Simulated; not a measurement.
# States across TaC/AlN/TaN

The density of states of TaC/AlN/TaN, layer by layer along the current (PBE). Dotted lines bound the barrier, the dashed one is the Fermi level; the scale's end colour stands for higher values too. The parts are TaC rock salt (111), AlN wurtzite (0001) and TaN rock salt (111). To fit on one net, parts of the stack are strained in the plane by up to 1.4 %. Spin–orbit coupling is left out. The stack stands between vacuum, so its outermost layers are free surfaces. The barrier is polar; its N face lies on the left electrode.

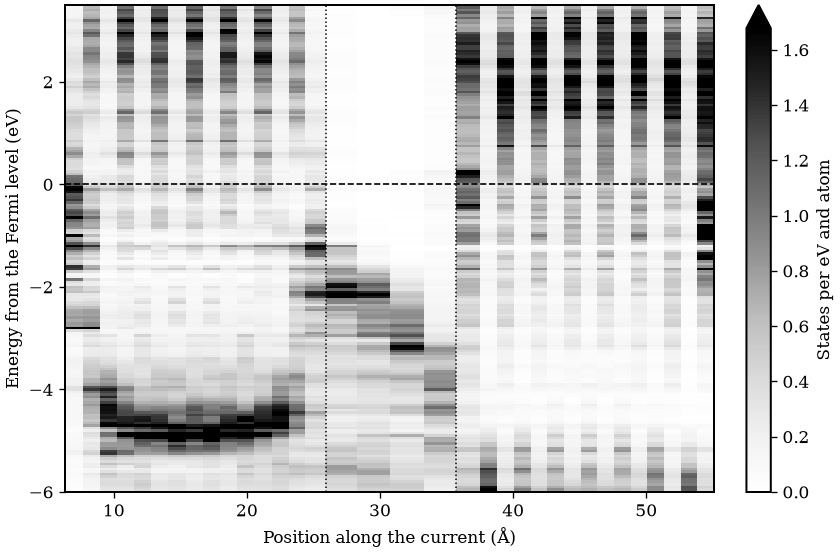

Within 0.15 eV of the Fermi level the layers inside the left electrode have 0.16 to 0.62 (Ta) and 0.20 to 0.38 (C) states per eV and atom and those inside the right one 0.13 to 0.21 (N) and about 0.57 (Ta); the barrier's first layer has 0.049 (Al/N), its last one 0.087 (Al/N), and those between them 0.010 to 0.017. Only some of the empty bands were computed, so the map stops below the last of them and may lack states near its top.

Run time: 2.3 min on 4 threads of Arm Neoverse V2, shared host (SCF, transmission and DOS, PBE, Ta15Al4C8N11, 38 atoms, k-mesh 12×12×1, cutoff 420 eV).
